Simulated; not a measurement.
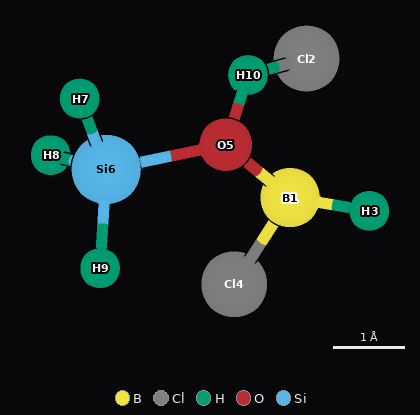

Figure 1. The input geometry (ball-and-stick view, seen at a tilt; atoms are numbered from 1 in the order of the input).

# Run report: BSiH5Cl2O, molecular dynamics (part 1 of 3)

BSiH5Cl2O, computed with RKS r2SCAN/cc-pVDZ.

It belongs to a series of runs on one base structure; here: dynamics from the highest image of the converged band. Figures and captions count atoms from 1; the log counts them from 0 in places.

Input file:
```yaml
crystal:
  periodic: [false, false, false]
  atoms:
    - { symbol: B, position_ang: [-0.022299, -0.214046, -0.063947] }
    - { symbol: Cl, position_ang: [-0.231139, -0.017251, 2.167989] }
    - { symbol: H, position_ang: [0.980876, 0.406758, -0.257129] }
    - { symbol: Cl, position_ang: [-1.524388, 0.267774, -0.902583] }
    - { symbol: O, position_ang: [0.121831, -1.666241, 0.199987] }
    - { symbol: Si, position_ang: [-0.910098, -2.938231, -0.409273] }
    - { symbol: H, position_ang: [-0.255537, -4.175571, 0.098298] }
    - { symbol: H, position_ang: [-2.282153, -2.784836, 0.1492] }
    - { symbol: H, position_ang: [-0.88603, -2.861695, -1.893932] }
    - { symbol: H, position_ang: [0.034136, -1.321161, 1.402591] }
basis:
  gaussian: { orbitals: cc-pVDZ }
hamiltonian:
  xc: r2scan
md:
  timestep: 0.5
  n_steps: 200
  ensemble: nve
  temperature: 300.0
  initial_velocities: maxwell_boltzmann
  seed: 4291
```

Launched with:
```bash
dft run input.yaml --threads 4 --pin off --max-ram 5120MiB --backend cpu --events-out ev --progress --plain --runs-dir out
```

What the program printed:
```
Engine: dft, x86_64-unknown-linux-gnu
Functional definition: r2SCAN
  parameter k0 = 0.174
  parameter k1 = 0.065
  parameter a1 = 4.9479
  exchange = r2scan_x(k0 = k0, k1 = k1, a1 = a1)
  correlation = r2scan_c
1345 factors; their error is unknown
mean field evaluation 1: about -35723.5218 eV, gradient 4.1e1 eV
mean field evaluation 2: about -35714.1083 eV, gradient 8.1e1 eV
mean field evaluation 4: about -35726.5722 eV, gradient 2.8e0 eV
mean field evaluation 8: about -35726.5921 eV, gradient 2.7e-2 eV
mean field evaluation 16: about -35726.5197 eV, gradient 2.2e-5 eV
mean field -35726.51968771 eV, -1312.9253822185 hartree, gradient 2.2e-5 eV, S^2 0.000000; 0 other end points of the search recorded, 0 dependent functions left out
the calculation of the forces begins
reference -35726.51969778 eV, -1312.9253825886 hartree; 33, 33 occupied and 74, 74 virtual orbitals, 1345 factors
md step     0: t =     0.00 fs  T =   300.0 K  F+E_penalty+E_count = -35726.51968771 eV  E_kin = 0.310224 eV  conserved = -35726.20946371 eV  (28 SCF iters)
these checks for a lower state are left out or cut short: starts, cluster_reference, orbital_swaps, neighbouring_geometries, increment
1345 factors; their error is unknown
mean field -35726.51622617 eV, -1312.9252550091 hartree, gradient 8.2e-6 eV, S^2 0.000000; 0 other end points of the search recorded, 0 dependent functions left out
the calculation of the forces begins
reference -35726.51623623 eV, -1312.9252553790 hartree; 33, 33 occupied and 74, 74 virtual orbitals, 1345 factors
md step     1: t =     0.50 fs  T =   296.7 K  F+E_penalty+E_count = -35726.51622617 eV  E_kin = 0.306798 eV  conserved = -35726.20942857 eV  (31 SCF iters)
[... from here on the SCF iterations and repeated set-up lines of each step are left out, up to the last step ...]
md step     2: t =     1.00 fs  T =   288.5 K  F+E_penalty+E_count = -35726.50765651 eV  E_kin = 0.298314 eV  conserved = -35726.20934300 eV  (30 SCF iters)
md step     3: t =     1.50 fs  T =   276.7 K  F+E_penalty+E_count = -35726.49532986 eV  E_kin = 0.286115 eV  conserved = -35726.20921510 eV  (30 SCF iters)
md step     4: t =     2.00 fs  T =   263.2 K  F+E_penalty+E_count = -35726.48126872 eV  E_kin = 0.272207 eV  conserved = -35726.20906205 eV  (31 SCF iters)
md step     5: t =     2.50 fs  T =   250.4 K  F+E_penalty+E_count = -35726.46788923 eV  E_kin = 0.258981 eV  conserved = -35726.20890844 eV  (31 SCF iters)
md step     6: t =     3.00 fs  T =   240.6 K  F+E_penalty+E_count = -35726.45762124 eV  E_kin = 0.248841 eV  conserved = -35726.20878025 eV  (30 SCF iters)
md step     7: t =     3.50 fs  T =   235.8 K  F+E_penalty+E_count = -35726.45250190 eV  E_kin = 0.243802 eV  conserved = -35726.20870016 eV  (31 SCF iters)
md step     8: t =     4.00 fs  T =   237.1 K  F+E_penalty+E_count = -35726.45382423 eV  E_kin = 0.245141 eV  conserved = -35726.20868347 eV  (31 SCF iters)
md step     9: t =     4.50 fs  T =   244.8 K  F+E_penalty+E_count = -35726.46190636 eV  E_kin = 0.253170 eV  conserved = -35726.20873645 eV  (31 SCF iters)
md step    10: t =     5.00 fs  T =   258.3 K  F+E_penalty+E_count = -35726.47600572 eV  E_kin = 0.267148 eV  conserved = -35726.20885747 eV  (31 SCF iters)
md step    11: t =     5.50 fs  T =   275.9 K  F+E_penalty+E_count = -35726.49436268 eV  E_kin = 0.285323 eV  conserved = -35726.20903962 eV  (31 SCF iters)
md step    12: t =     6.00 fs  T =   295.0 K  F+E_penalty+E_count = -35726.51433721 eV  E_kin = 0.305065 eV  conserved = -35726.20927230 eV  (31 SCF iters)
md step    13: t =     6.50 fs  T =   312.4 K  F+E_penalty+E_count = -35726.53262909 eV  E_kin = 0.323095 eV  conserved = -35726.20953391 eV  (30 SCF iters)
md step    14: t =     7.00 fs  T =   324.8 K  F+E_penalty+E_count = -35726.54567488 eV  E_kin = 0.335896 eV  conserved = -35726.20977839 eV  (31 SCF iters)
md step    15: t =     7.50 fs  T =   329.3 K  F+E_penalty+E_count = -35726.55041281 eV  E_kin = 0.340492 eV  conserved = -35726.20992066 eV  (31 SCF iters)
md step    16: t =     8.00 fs  T =   324.7 K  F+E_penalty+E_count = -35726.54557935 eV  E_kin = 0.335732 eV  conserved = -35726.20984743 eV  (31 SCF iters)
md step    17: t =     8.50 fs  T =   313.1 K  F+E_penalty+E_count = -35726.53330587 eV  E_kin = 0.323822 eV  conserved = -35726.20948374 eV  (30 SCF iters)
md step    18: t =     9.00 fs  T =   300.8 K  F+E_penalty+E_count = -35726.52000339 eV  E_kin = 0.311100 eV  conserved = -35726.20890331 eV  (29 SCF iters)
md step    19: t =     9.50 fs  T =   296.5 K  F+E_penalty+E_count = -35726.51499889 eV  E_kin = 0.306620 eV  conserved = -35726.20837897 eV  (30 SCF iters)
md step    20: t =    10.00 fs  T =   307.7 K  F+E_penalty+E_count = -35726.52638265 eV  E_kin = 0.318142 eV  conserved = -35726.20824068 eV  (29 SCF iters)
md step    21: t =    10.50 fs  T =   336.2 K  F+E_penalty+E_count = -35726.55624230 eV  E_kin = 0.347643 eV  conserved = -35726.20859895 eV  (29 SCF iters)
md step    22: t =    11.00 fs  T =   377.0 K  F+E_penalty+E_count = -35726.59912371 eV  E_kin = 0.389886 eV  conserved = -35726.20923817 eV  (31 SCF iters)
md step    23: t =    11.50 fs  T =   421.0 K  F+E_penalty+E_count = -35726.64518561 eV  E_kin = 0.435377 eV  conserved = -35726.20980847 eV  (30 SCF iters)
md step    24: t =    12.00 fs  T =   459.6 K  F+E_penalty+E_count = -35726.68537959 eV  E_kin = 0.475290 eV  conserved = -35726.21008980 eV  (30 SCF iters)
md step    25: t =    12.50 fs  T =   488.2 K  F+E_penalty+E_count = -35726.71490355 eV  E_kin = 0.504836 eV  conserved = -35726.21006780 eV  (31 SCF iters)
md step    26: t =    13.00 fs  T =   506.5 K  F+E_penalty+E_count = -35726.73363323 eV  E_kin = 0.523781 eV  conserved = -35726.20985193 eV  (30 SCF iters)
md step    27: t =    13.50 fs  T =   517.4 K  F+E_penalty+E_count = -35726.74462065 eV  E_kin = 0.535056 eV  conserved = -35726.20956439 eV  (29 SCF iters)
md step    28: t =    14.00 fs  T =   525.1 K  F+E_penalty+E_count = -35726.75223718 eV  E_kin = 0.542947 eV  conserved = -35726.20929028 eV  (30 SCF iters)
md step    29: t =    14.50 fs  T =   533.5 K  F+E_penalty+E_count = -35726.76078739 eV  E_kin = 0.551711 eV  conserved = -35726.20907650 eV  (30 SCF iters)
md step    30: t =    15.00 fs  T =   546.1 K  F+E_penalty+E_count = -35726.77368980 eV  E_kin = 0.564740 eV  conserved = -35726.20894960 eV  (30 SCF iters)
md step    31: t =    15.50 fs  T =   564.8 K  F+E_penalty+E_count = -35726.79299108 eV  E_kin = 0.584058 eV  conserved = -35726.20893316 eV  (30 SCF iters)
md step    32: t =    16.00 fs  T =   589.8 K  F+E_penalty+E_count = -35726.81895933 eV  E_kin = 0.609902 eV  conserved = -35726.20905776 eV  (29 SCF iters)
md step    33: t =    16.50 fs  T =   619.2 K  F+E_penalty+E_count = -35726.84964992 eV  E_kin = 0.640301 eV  conserved = -35726.20934923 eV  (30 SCF iters)
md step    34: t =    17.00 fs  T =   648.7 K  F+E_penalty+E_count = -35726.88060544 eV  E_kin = 0.670805 eV  conserved = -35726.20980085 eV  (30 SCF iters)
md step    35: t =    17.50 fs  T =   671.9 K  F+E_penalty+E_count = -35726.90515874 eV  E_kin = 0.694844 eV  conserved = -35726.21031473 eV  (29 SCF iters)
md step    36: t =    18.00 fs  T =   682.2 K  F+E_penalty+E_count = -35726.91614675 eV  E_kin = 0.705492 eV  conserved = -35726.21065483 eV  (30 SCF iters)
md step    37: t =    18.50 fs  T =   676.0 K  F+E_penalty+E_count = -35726.90958039 eV  E_kin = 0.699078 eV  conserved = -35726.21050262 eV  (29 SCF iters)
md step    38: t =    19.00 fs  T =   657.1 K  F+E_penalty+E_count = -35726.88918962 eV  E_kin = 0.679477 eV  conserved = -35726.20971301 eV  (29 SCF iters)
md step    39: t =    19.50 fs  T =   637.6 K  F+E_penalty+E_count = -35726.86796781 eV  E_kin = 0.659315 eV  conserved = -35726.20865290 eV  (29 SCF iters)
md step    40: t =    20.00 fs  T =   632.5 K  F+E_penalty+E_count = -35726.86218513 eV  E_kin = 0.654046 eV  conserved = -35726.20813928 eV  (30 SCF iters)
md step    41: t =    20.50 fs  T =   648.7 K  F+E_penalty+E_count = -35726.87947015 eV  E_kin = 0.670780 eV  conserved = -35726.20869032 eV  (30 SCF iters)
md step    42: t =    21.00 fs  T =   678.5 K  F+E_penalty+E_count = -35726.91153707 eV  E_kin = 0.701617 eV  conserved = -35726.20992037 eV  (30 SCF iters)
md step    43: t =    21.50 fs  T =   704.8 K  F+E_penalty+E_count = -35726.93972427 eV  E_kin = 0.728769 eV  conserved = -35726.21095553 eV  (30 SCF iters)
md step    44: t =    22.00 fs  T =   712.2 K  F+E_penalty+E_count = -35726.94773193 eV  E_kin = 0.736471 eV  conserved = -35726.21126132 eV  (30 SCF iters)
md step    45: t =    22.50 fs  T =   695.4 K  F+E_penalty+E_count = -35726.92995669 eV  E_kin = 0.719069 eV  conserved = -35726.21088806 eV  (30 SCF iters)
md step    46: t =    23.00 fs  T =   658.7 K  F+E_penalty+E_count = -35726.89136345 eV  E_kin = 0.681193 eV  conserved = -35726.21017006 eV  (29 SCF iters)
md step    47: t =    23.50 fs  T =   612.4 K  F+E_penalty+E_count = -35726.84272050 eV  E_kin = 0.633300 eV  conserved = -35726.20942025 eV  (29 SCF iters)
md step    48: t =    24.00 fs  T =   567.5 K  F+E_penalty+E_count = -35726.79571799 eV  E_kin = 0.586888 eV  conserved = -35726.20883041 eV  (31 SCF iters)
md step    49: t =    24.50 fs  T =   533.1 K  F+E_penalty+E_count = -35726.75975433 eV  E_kin = 0.551259 eV  conserved = -35726.20849484 eV  (30 SCF iters)
md step    50: t =    25.00 fs  T =   514.3 K  F+E_penalty+E_count = -35726.74024097 eV  E_kin = 0.531783 eV  conserved = -35726.20845804 eV  (31 SCF iters)
md step    51: t =    25.50 fs  T =   511.6 K  F+E_penalty+E_count = -35726.73779088 eV  E_kin = 0.529052 eV  conserved = -35726.20873902 eV  (31 SCF iters)
md step    52: t =    26.00 fs  T =   520.9 K  F+E_penalty+E_count = -35726.74795671 eV  E_kin = 0.538641 eV  conserved = -35726.20931613 eV  (30 SCF iters)
md step    53: t =    26.50 fs  T =   533.5 K  F+E_penalty+E_count = -35726.76173752 eV  E_kin = 0.551659 eV  conserved = -35726.21007896 eV  (31 SCF iters)
md step    54: t =    27.00 fs  T =   538.5 K  F+E_penalty+E_count = -35726.76757538 eV  E_kin = 0.556815 eV  conserved = -35726.21076067 eV  (30 SCF iters)
md step    55: t =    27.50 fs  T =   526.8 K  F+E_penalty+E_count = -35726.75568816 eV  E_kin = 0.544741 eV  conserved = -35726.21094736 eV  (29 SCF iters)
md step    56: t =    28.00 fs  T =   497.0 K  F+E_penalty+E_count = -35726.72428000 eV  E_kin = 0.513970 eV  conserved = -35726.21031019 eV  (29 SCF iters)
md step    57: t =    28.50 fs  T =   459.2 K  F+E_penalty+E_count = -35726.68391005 eV  E_kin = 0.474857 eV  conserved = -35726.20905352 eV  (30 SCF iters)
md step    58: t =    29.00 fs  T =   431.0 K  F+E_penalty+E_count = -35726.65374517 eV  E_kin = 0.445668 eV  conserved = -35726.20807763 eV  (28 SCF iters)
md step    59: t =    29.50 fs  T =   425.5 K  F+E_penalty+E_count = -35726.64824413 eV  E_kin = 0.439999 eV  conserved = -35726.20824530 eV  (31 SCF iters)
md step    60: t =    30.00 fs  T =   440.6 K  F+E_penalty+E_count = -35726.66496541 eV  E_kin = 0.455564 eV  conserved = -35726.20940141 eV  (31 SCF iters)
md step    61: t =    30.50 fs  T =   460.5 K  F+E_penalty+E_count = -35726.68675050 eV  E_kin = 0.476193 eV  conserved = -35726.21055733 eV  (30 SCF iters)
md step    62: t =    31.00 fs  T =   468.9 K  F+E_penalty+E_count = -35726.69583342 eV  E_kin = 0.484880 eV  conserved = -35726.21095331 eV  (31 SCF iters)
md step    63: t =    31.50 fs  T =   459.1 K  F+E_penalty+E_count = -35726.68532198 eV  E_kin = 0.474762 eV  conserved = -35726.21056039 eV  (31 SCF iters)
md step    64: t =    32.00 fs  T =   435.8 K  F+E_penalty+E_count = -35726.66037271 eV  E_kin = 0.450601 eV  conserved = -35726.20977156 eV  (31 SCF iters)
md step    65: t =    32.50 fs  T =   409.8 K  F+E_penalty+E_count = -35726.63270587 eV  E_kin = 0.423722 eV  conserved = -35726.20898343 eV  (31 SCF iters)
md step    66: t =    33.00 fs  T =   392.7 K  F+E_penalty+E_count = -35726.61450806 eV  E_kin = 0.406075 eV  conserved = -35726.20843273 eV  (31 SCF iters)
md step    67: t =    33.50 fs  T =   392.9 K  F+E_penalty+E_count = -35726.61450253 eV  E_kin = 0.406287 eV  conserved = -35726.20821583 eV  (31 SCF iters)
md step    68: t =    34.00 fs  T =   413.7 K  F+E_penalty+E_count = -35726.63617929 eV  E_kin = 0.427826 eV  conserved = -35726.20835280 eV  (32 SCF iters)
md step    69: t =    34.50 fs  T =   453.1 K  F+E_penalty+E_count = -35726.67733835 eV  E_kin = 0.468511 eV  conserved = -35726.20882736 eV  (32 SCF iters)
md step    70: t =    35.00 fs  T =   503.6 K  F+E_penalty+E_count = -35726.73037206 eV  E_kin = 0.520788 eV  conserved = -35726.20958435 eV  (32 SCF iters)
md step    71: t =    35.50 fs  T =   554.0 K  F+E_penalty+E_count = -35726.78333095 eV  E_kin = 0.572849 eV  conserved = -35726.21048158 eV  (31 SCF iters)
md step    72: t =    36.00 fs  T =   591.1 K  F+E_penalty+E_count = -35726.82244065 eV  E_kin = 0.611213 eV  conserved = -35726.21122722 eV  (31 SCF iters)
md step    73: t =    36.50 fs  T =   604.9 K  F+E_penalty+E_count = -35726.83687446 eV  E_kin = 0.625488 eV  conserved = -35726.21138633 eV  (29 SCF iters)
md step    74: t =    37.00 fs  T =   594.4 K  F+E_penalty+E_count = -35726.82529731 eV  E_kin = 0.614669 eV  conserved = -35726.21062852 eV  (30 SCF iters)
md step    75: t =    37.50 fs  T =   571.5 K  F+E_penalty+E_count = -35726.80020820 eV  E_kin = 0.591003 eV  conserved = -35726.20920474 eV  (30 SCF iters)
md step    76: t =    38.00 fs  T =   556.3 K  F+E_penalty+E_count = -35726.78339479 eV  E_kin = 0.575286 eV  conserved = -35726.20810910 eV  (30 SCF iters)
md step    77: t =    38.50 fs  T =   563.7 K  F+E_penalty+E_count = -35726.79117217 eV  E_kin = 0.582908 eV  conserved = -35726.20826372 eV  (30 SCF iters)
md step    78: t =    39.00 fs  T =   591.6 K  F+E_penalty+E_count = -35726.82128307 eV  E_kin = 0.611808 eV  conserved = -35726.20947466 eV  (31 SCF iters)
md step    79: t =    39.50 fs  T =   623.7 K  F+E_penalty+E_count = -35726.85560339 eV  E_kin = 0.644925 eV  conserved = -35726.21067846 eV  (31 SCF iters)
md step    80: t =    40.00 fs  T =   642.4 K  F+E_penalty+E_count = -35726.87535395 eV  E_kin = 0.664256 eV  conserved = -35726.21109755 eV  (31 SCF iters)
md step    81: t =    40.50 fs  T =   640.4 K  F+E_penalty+E_count = -35726.87297510 eV  E_kin = 0.662246 eV  conserved = -35726.21072903 eV  (31 SCF iters)
md step    82: t =    41.00 fs  T =   621.8 K  F+E_penalty+E_count = -35726.85300997 eV  E_kin = 0.643024 eV  conserved = -35726.20998582 eV  (31 SCF iters)
md step    83: t =    41.50 fs  T =   596.7 K  F+E_penalty+E_count = -35726.82633011 eV  E_kin = 0.617070 eV  conserved = -35726.20926020 eV  (31 SCF iters)
md step    84: t =    42.00 fs  T =   575.7 K  F+E_penalty+E_count = -35726.80407127 eV  E_kin = 0.595300 eV  conserved = -35726.20877114 eV  (31 SCF iters)
md step    85: t =    42.50 fs  T =   566.1 K  F+E_penalty+E_count = -35726.79394731 eV  E_kin = 0.585349 eV  conserved = -35726.20859868 eV  (30 SCF iters)
md step    86: t =    43.00 fs  T =   570.5 K  F+E_penalty+E_count = -35726.79871982 eV  E_kin = 0.589964 eV  conserved = -35726.20875614 eV  (31 SCF iters)
md step    87: t =    43.50 fs  T =   586.6 K  F+E_penalty+E_count = -35726.81586601 eV  E_kin = 0.606640 eV  conserved = -35726.20922628 eV  (32 SCF iters)
md step    88: t =    44.00 fs  T =   607.3 K  F+E_penalty+E_count = -35726.83790854 eV  E_kin = 0.627960 eV  conserved = -35726.20994871 eV  (32 SCF iters)
md step    89: t =    44.50 fs  T =   621.7 K  F+E_penalty+E_count = -35726.85360130 eV  E_kin = 0.642841 eV  conserved = -35726.21075980 eV  (31 SCF iters)
md step    90: t =    45.00 fs  T =   618.4 K  F+E_penalty+E_count = -35726.85082273 eV  E_kin = 0.639500 eV  conserved = -35726.21132314 eV  (30 SCF iters)
```

Run time: the r2SCAN/cc-pVDZ dynamics run behind this (10 atoms in its input) took 4 min of wall time on 4 threads of Intel Xeon 6975P-C (Granite Rapids), with a peak memory of 0.22 GiB. The host was shared, and the program was a development build.
